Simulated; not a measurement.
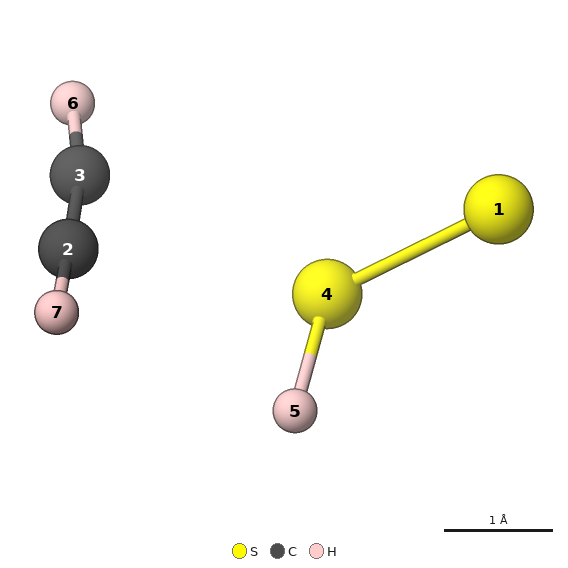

Atoms carry their numbers in the input. The species has charge +1 and is a spin singlet. The computed structure is the end point of a PBE-D4/def2-SVP optimisation. No frequency run is at hand to confirm it as a minimum.

**Describe the coordination of atom 4.**

S4 has 2 neighbours (S1 at 1.92, H5 at 1.40 Å); the arrangement is bent.

**Describe the coordination of atom 2.**

C2 has 2 neighbours (C3 at 1.24, H7 at 1.09 Å); the arrangement is linear.

Cost: the run behind this (7 atoms in its input) took 18 s (wall time) on 2 threads of Arm Neoverse V2. The host was shared, and the program was a development build.
